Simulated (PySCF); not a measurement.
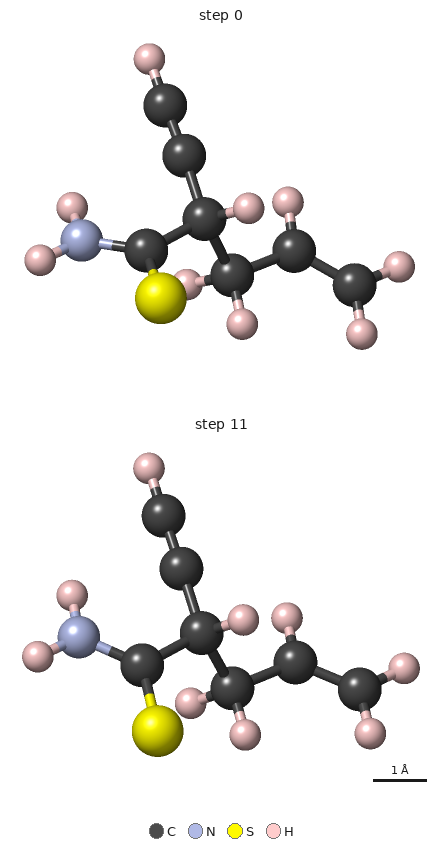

The structure of C7H9NS before (top) and after (bottom) a relaxation, at one scale.

Style: ball-and-stick. Shown at a tilt.

The start comes from GFN2-xTB. Its atoms were then displaced at random by about 0.01 Å.

These are results of PBE0-D3(BJ)/def2-SVP geometry optimisation, gas phase in PySCF, not measurements. 

Q: Summarise the run.

A: The S atom moves most after the best rigid fit: 0.60 Å. Largest moves by element: S 0.60 Å, H 0.55 Å, N 0.34 Å, C 0.16 Å. Some distances before and after: C–C 1.490 → 1.533 Å, C–C 1.581 → 1.548 Å, C–C 1.463 → 1.495 Å, C–H 1.066 → 1.097 Å. Among the angles between lasting bonds that change: C–C–H 104.4° → 107.9°, C–C–H 175.9° → 178.7°, C–C–H 107.9° → 105.4°. Among other motions, groups turn about C–C by about 25°. Over 11 geometry steps the energy falls by 0.190 eV.

Time and hardware: the PBE0-D3(BJ)/def2-SVP geometry optimisation behind this (18 atoms in its input) took 2.1 min of wall time on one thread of Intel Xeon 6975P-C, with a peak memory of 0.82 GiB. The host was shared, so the time is rough.
